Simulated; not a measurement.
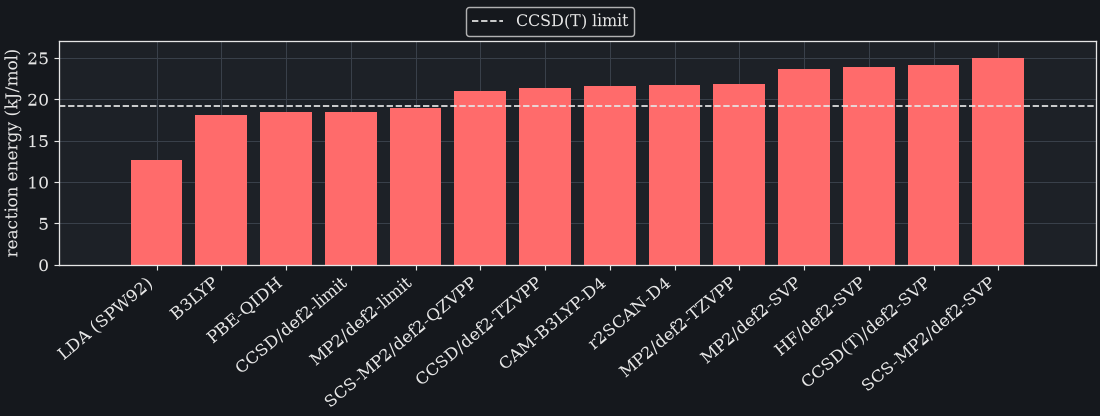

Electronic reaction energy of C₂H₄F₃GaO (FC(F)(F)C[O][GaH2]) + NH₃ (N) → GaNH₄ ([NH2][GaH2]) + C₂H₃F₃O (OCC(F)(F)F) (SMILES in brackets) at several levels (functionals in def2-TZVPP unless a basis is named), isolated molecules at PBE0-D4 triple-zeta geometries, minima by their frequencies, no zero-point or thermal terms. The line is frozen-core CCSD(T) at the basis limit (MP2 extrapolated from triple and quadruple zeta, plus CCSD(T) less MP2 in a smaller set). PBE-QIDH holds a correlation term that converges slowly with the basis, so part of the distance to the limit is basis error. No dispersion term is added to B3LYP and PBE-QIDH. The distance of SCS-MP2/def2-QZVPP, CCSD/def2-TZVPP, MP2/def2-TZVPP, MP2/def2-SVP, HF/def2-SVP, CCSD(T)/def2-SVP and SCS-MP2/def2-SVP to the limit includes basis error.

Question: Which level comes closest to the line (CCSD(T) limit), and which misses most?

Answer: Closest MP2/def2-limit (18.9 kJ/mol), against 19.2 kJ/mol; farthest LDA (SPW92) (12.7 kJ/mol).

Question: Give the values.

Answer:
| level | kJ/mol | less CCSD(T) limit |
| --- | --- | --- |
| LDA (SPW92) | 12.7 | −6.6 |
| B3LYP | 18.1 | −1.2 |
| PBE-QIDH | 18.4 | −0.8 |
| CCSD/def2-limit | 18.4 | −0.8 |
| MP2/def2-limit | 18.9 | −0.3 |
| SCS-MP2/def2-QZVPP | 21.0 | 1.8 |
| CCSD/def2-TZVPP | 21.3 | 2.1 |
| CAM-B3LYP-D4 | 21.6 | 2.4 |
| r2SCAN-D4 | 21.7 | 2.5 |
| MP2/def2-TZVPP | 21.8 | 2.6 |
| MP2/def2-SVP | 23.7 | 4.4 |
| HF/def2-SVP | 23.9 | 4.7 |
| CCSD(T)/def2-SVP | 24.1 | 4.9 |
| SCS-MP2/def2-SVP | 25.0 | 5.8 |
| CCSD(T) limit | 19.2 | 0.0 |

Caveats: no scalar relativity up to krypton; outer-core shells are correlated without core-valence functions, which makes the correlated values less sure; one conformer of each flexible molecule.
